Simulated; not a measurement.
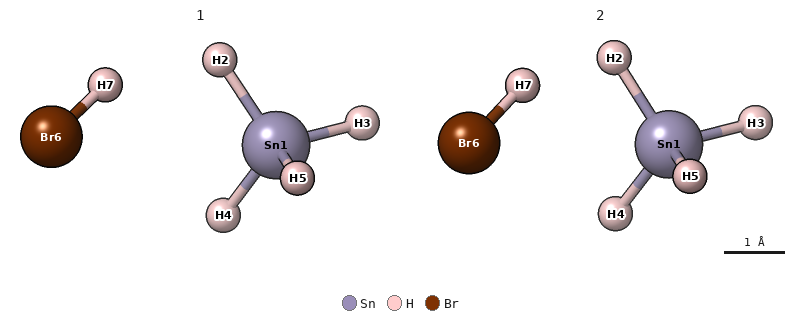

Two geometries of SnH5Br, drawn at one scale. One is the start of a relaxation, the other its converged end. Style: ball-and-stick. Shown at a tilt.

Computed with an electronic-structure code, RKS PBE/def2-SVP. Settings: no spin polarisation; force threshold 0.03 eV/Å; at most 50 steps.

Which of the two is the end point?

Structure 1 is the relaxed one. The run prepares an end point of a later path (reaction) calculation, from a guessed geometry. After 3 geometry steps the energy has fallen by 6.92 kJ/mol. Largest force component: 1.2 eV/Å at the start, 0.026 eV/Å at the end. The atom that moves furthest after the best rigid fit is Br6 (0.34 Å). By element the largest moves are Br 0.34 Å, H 0.33 Å, Sn 0.13 Å. Among the contacts that change: Br6–H7 1.510 → 1.440 Å, Sn1–H2 1.740 → 1.733 Å. Cost: 6.1 s on 2 threads of Arm Neoverse V1, with other jobs on the host, peak memory 0.12 GiB.
